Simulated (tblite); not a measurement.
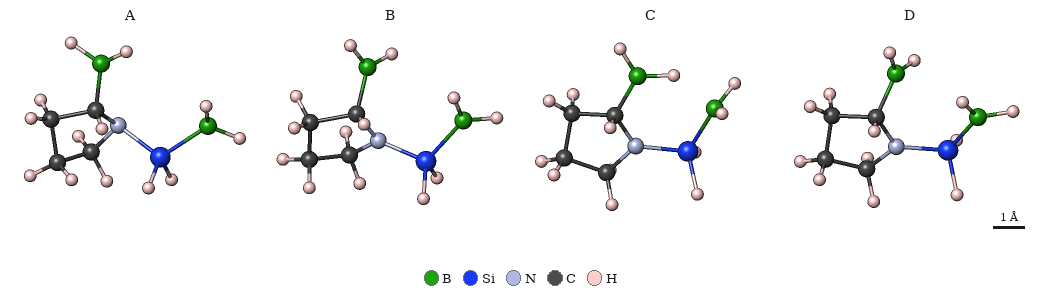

4 geometries from one relaxation of C$_{4}$H$_{13}$B$_{2}$NSi, in shuffled order. The picture is a ball-and-stick view, seen at a tilt.

Level of theory: GFN2-xTB geometry optimisation, gas phase (tblite 0.8.0). 

Question: Put them in the order of the run, from the start to the converged end.

Answer: A, B, D, C. They are steps 0, 55, 179, 269, at +1.275 eV, +0.139 eV, +0.048 eV relative to the last. The energy falls by 1.275 eV in 269 geometry steps. An H atom moves most after the best rigid fit: 1.98 Å. Largest moves by element: H 1.98 Å, C 0.84 Å, N 0.78 Å, B 0.76 Å, Si 0.41 Å. Some distances before and after: B–H 3.804 → 1.743 Å, N–Si 1.782 → 1.727 Å, B–H 1.191 → 1.167 Å, C–H 1.117 → 1.095 Å. Among the angles between lasting bonds that change: Si–N–C 105.0° → 122.9°, B–C–H 110.7° → 95.7°, Si–N–C 112.9° → 126.5°. Among other motions, torsion angles change about B–Si by about 25°, C–C by about 20°.

Run time: the GFN2-xTB geometry optimisation behind this (21 atoms in its input) took 3.9 s on one thread of Arm Neoverse N1, with a peak memory of 0.18 GiB. The host was shared, so the time is rough.
